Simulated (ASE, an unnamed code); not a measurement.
## AlP(100) slab, H on both faces (144 atoms): a reference run and its variants

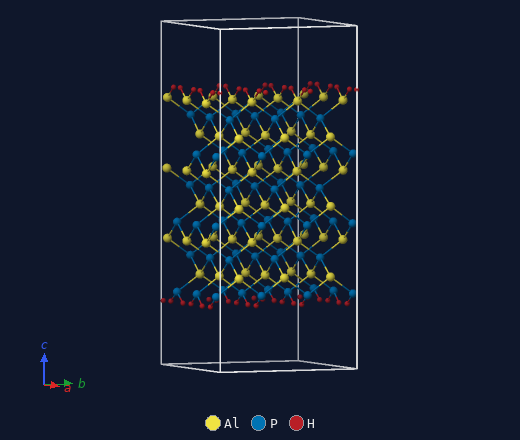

The cell (aluminium yellow, phosphorus blue, hydrogen red). Bonds to atoms that aren't drawn are left out. Some periodic images of atoms are drawn too.

The cell holds 144 atoms: 54 Al, 54 P and 36 H. Cell: a = 11.589 Å, b = 11.589 Å, c = 26.755 Å, α = 90.0°, β = 90.0°, γ = 90.0°. It derives from AlP (zinc-blende). Zinc-blende AlP (a = 5.463 Å), (100) slab of 12 atomic planes, 3 x 3 surface cells, H on the broken bonds of both faces, 10 Å of vacuum; displaced by a Gaussian of 0.02 Å. Regions: slab, 108 atoms (54 Al and 54 P); hydrogen, 36 atoms (36 H). Vacuum lies along c.

Geometry: as in the input.

Reference run: Kohn-Sham DFT, PBE, PAW (set soft_2), plane waves (unnamed code), cutoff 420 eV, Γ point, fermi-dirac smearing of 0.05 eV.

```
r.m.s. force component : 0.4045 eV/Å
SCF cycles             : 25
time                   : 44 s on 8 threads of Intel Xeon at 2.70GHz, shared host
```

**Question.** The same geometry is run again with each of these changes. How far do the results move, and how long does each run take?
- band solver Davidson
- double precision throughout
- exchange-correlation on the plain grid
- looser SCF threshold
- tighter SCF threshold
- more empty bands
- Anderson mixing
- direct minimisation
- support functions low
- support functions medium
- support functions high
- support functions, mixed precision
- support functions, no search for missed states
- memory capped at 2.9 GiB

Differences are against the plane-wave reference (Kohn-Sham DFT, PBE, PAW (set soft_2), plane waves), whose r.m.s. force component is 0.405 eV/Å. Energies are set beside the reference only for runs with its functional, potentials and electron count. Times are for 8 threads of Intel Xeon at 2.70GHz, shared host.

| run | Δ force, r.m.s. (meV/Å) | share of r.m.s. force (%) | Δ energy (meV/atom) | cycles | time | host memory (GiB) |
| --- | --- | --- | --- | --- | --- | --- |
| reference | - | - | - | 25 | 44 s | 4.0 |
| band solver Davidson | 0.013 | 0.0032 | 0 | 24 | 67 s | 4.0 |
| double precision throughout | 0 | 0 | 0 | 25 | 66 s | 3.2 |
| exchange-correlation on the plain grid | 0.257 | 0.0636 | -0.0037 | 25 | 39 s | 3.8 |
| looser SCF threshold | 0.694 | 0.172 | 3.0e-4 | 15 | 32 s | 4.0 |
| tighter SCF threshold | 0.021 | 0.0051 | 0 | 36 | 60 s | 4.0 |
| more empty bands | 0.012 | 0.0028 | 0 | 24 | 42 s | 3.8 |
| Anderson mixing | 0.034 | 0.0085 | 0 | 31 | 47 s | 3.9 |
| direct minimisation | 0.026 | 0.0063 | 0 | 11 | 2.4 min | 4.3 |
| support functions low | 1.14 | 0.281 | -0.998 | 34 | 2.2 min | 4.4 |
| support functions medium | 1.15 | 0.285 | -0.998 | 53 | 5.4 min | 4.5 |
| support functions high | 1.14 | 0.281 | -1.03 | 47 | 9.2 min | 8.3 |
| support functions, mixed precision | 1.16 | 0.287 | -0.998 | 55 | 5.3 min | 4.1 |
| support functions, no search for missed states | 1.15 | 0.285 | -0.998 | 53 | 5.3 min | 4.5 |
| memory capped at 2.9 GiB | 0.01 | 0.0024 | 0 | 25 | 56 s | 2.5 |

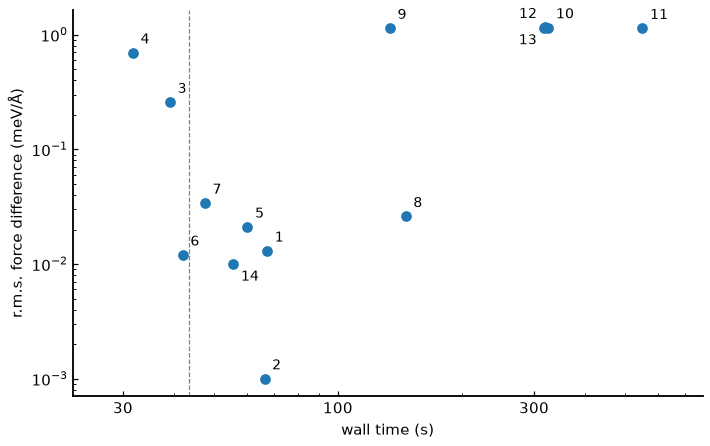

Force difference from the reference against wall time; the dashed line marks the reference's time. Points: 1 band solver Davidson; 2 double precision throughout; 3 exchange-correlation on the plain grid; 4 looser SCF threshold; 5 tighter SCF threshold; 6 more empty bands; 7 Anderson mixing; 8 direct minimisation; 9 support functions low; 10 support functions medium; 11 support functions high; 12 support functions, mixed precision; 13 support functions, no search for missed states; 14 memory capped at 2.9 GiB.

Double precision throughout had no effect here: forces stay within 0.002 meV/Å and the energy within 0.002 meV/atom. Among numerical settings that move the forces the force difference runs from 0.012 meV/Å (more empty bands) to 1.2 meV/Å (support functions, mixed precision). At 144 atoms the fastest of the runs at a preset level, support functions low, takes 3.1 times the time of plane waves, in 34 SCF cycles against 25. Differences between support functions and plane waves include what basis error the plane-wave run still has. The force difference hardly changes among these support-function runs, which points to the basis of the plane-wave reference as its main source. 

[Logs are printed without paths, hosts, clocks, repeated set-up lines and the standing remarks that a program may print on its own settings, such as how far it seeks lower states.]

[Hosts, paths, dates, database ids (printed as entryN), source tags and the programs' standing remarks are cut or masked in the printed files.]
